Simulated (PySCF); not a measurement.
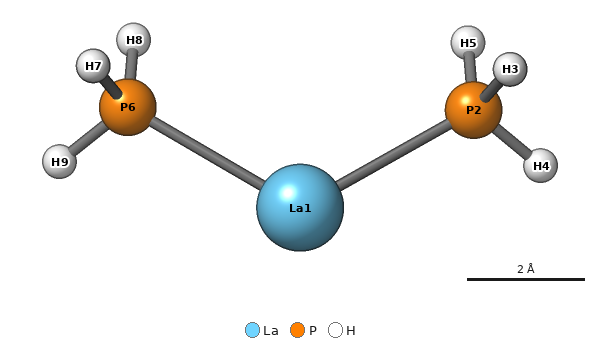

Figure 1. The input geometry (ball-and-stick view, seen at a tilt; atoms are numbered from 1 in the order of the input). Sticks mark near contacts. Bond lengths as drawn: H–P 1.59 Å and La–P 3.49 Å.

## LaP2H6 (charge +3): single-point calculation

- system: LaP2H6, charge +3
- method: RKS TPSS, La lcecp-1-SVP with ECP46, P def2-SVP, H def2-SVP; non-relativistic Hamiltonian with a scalar-relativistic core potential; density fitting (PySCF 2.14.0)

It belongs to a series of runs on one base structure; here: stretch = 1.12.

## Input
```python
mol = gto.M(atom='''
La     0.13026     1.59220     0.00000
P     -0.00913    -0.21746     2.97904
H      1.42149    -0.55219     3.59160
H     -0.77203     0.55316     4.14428
H     -0.74419    -1.62541     2.88071
P     -0.00913    -0.21746    -2.97904
H      1.42149    -0.55219    -3.59160
H     -0.74419    -1.62541    -2.88071
H     -0.77203     0.55316    -4.14428''',
    basis={'La': 'lcecp-1-SVP', 'P': 'def2-SVP', 'H': 'def2-SVP'},
    ecp={'La': 'lcecp-1-SVP'},
    charge=3, spin=0)
mf = dft.RKS(mol, xc='TPSS')
mf.grids.atom_grid = (50, 194)  # f atoms: at least (60, 302), unpruned
mf = mf.density_fit()  # La AutoAux, P def2-universal-JKFIT, H def2-universal-JKFIT
mf.conv_tol = 1e-08; mf.max_cycle = 55
mf.kernel(dm0)
```

The script is an equivalent of the set-up of the self-consistent field. The run itself was carried out by a driver, which started from the orbitals of the step before it where there was one and computed the further properties.

Run on 2 threads of Arm Neoverse V1, 24 GiB of memory available, shared host.

Launch command:
```bash
OMP_NUM_THREADS=2 python <driver script>
```

## Log
```
init E= -693.918755185807
  HOMO = -0.97367132422325  LUMO = -0.636563741345589  gap/eV = 9.17316
cycle= 1 E= -715.050345974289  delta_E= -21.1  |g|= 2.06  |ddm|= 3.76
  HOMO = -0.629256132344276  LUMO = -0.604898230403069  gap/eV = 0.66281
cycle= 2 E= -699.071157884698  delta_E=   16  |g|= 3.44  |ddm|= 10.2
  HOMO = -0.687946491749877  LUMO = -0.552768808521136  gap/eV = 3.67837
cycle= 3 E= -715.711809336767  delta_E= -16.6  |g|= 1.23  |ddm|= 9.88
  HOMO = -0.737099171157474  LUMO = -0.567053958956664  gap/eV = 4.62717
cycle= 4 E= -716.436528348352  delta_E= -0.725  |g|= 0.304  |ddm|= 2.36
  HOMO = -0.719776432990806  LUMO = -0.670778733277782  gap/eV = 1.33330
cycle= 5 E= -716.464452345977  delta_E= -0.0279  |g|= 0.278  |ddm|= 1.49
  HOMO = -0.718467924044243  LUMO = -0.650945803883607  gap/eV = 1.83737
cycle= 6 E= -716.509188030346  delta_E= -0.0447  |g|= 0.0649  |ddm|= 0.454
  HOMO = -0.721302744537501  LUMO = -0.644491411737009  gap/eV = 2.09014
cycle= 7 E= -716.511766485549  delta_E= -0.00258  |g|= 0.0162  |ddm|= 0.139
  HOMO = -0.721049549983294  LUMO = -0.643464243865106  gap/eV = 2.11120
cycle= 8 E= -716.511889108815  delta_E= -0.000123  |g|= 0.00329  |ddm|= 0.0271
  HOMO = -0.721166478993254  LUMO = -0.643550692904887  gap/eV = 2.11203
cycle= 9 E= -716.511893961117  delta_E= -4.85e-06  |g|= 0.000617  |ddm|= 0.00477
  HOMO = -0.721164923344101  LUMO = -0.643498865589793  gap/eV = 2.11340
cycle= 10 E= -716.511894186071  delta_E= -2.25e-07  |g|= 4.24e-05  |ddm|= 0.00134
  HOMO = -0.721165974208344  LUMO = -0.643499876561078  gap/eV = 2.11340
cycle= 11 E= -716.511894186861  delta_E= -7.89e-10  |g|= 7.56e-06  |ddm|= 7.1e-05
  HOMO = -0.721166131959062  LUMO = -0.643503732069518  gap/eV = 2.11330
```

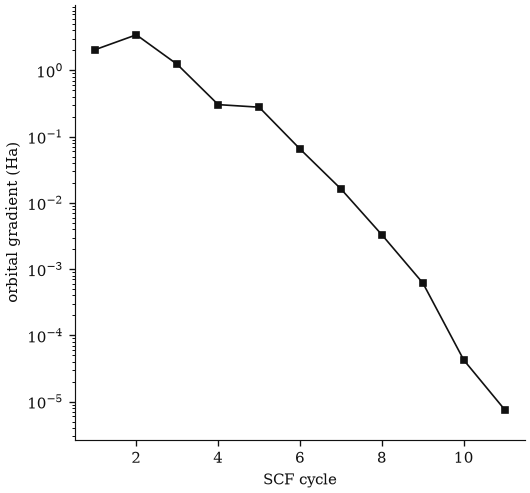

Figure 2. Convergence of the self-consistent field: orbital gradient against the SCF cycle. The residual falls almost steadily, with no more than small rises.

```
Extra cycle  E= -716.511894186745  delta_E= 1.16e-10  |g|= 1.48e-05  |ddm|= 5.32e-05
converged SCF energy = -716.511894186745
```

## Summary

| quantity | value |
| --- | --- |
| outcome | converged |
| total energy | −716.511894 hartree |
| HOMO | −19.62 eV |
| LUMO | −17.51 eV |
| largest force (length of the vector) | 2.469 eV/Å |
| wall time | 10 s (CPU time 20 s) |
| peak memory | 2.1 GiB |

## Notes

Settings chosen away from the usual ones: stretch = 1.12. These settings are looser than, or depart from, a standard set-up, so the numbers are not reference values for this system.
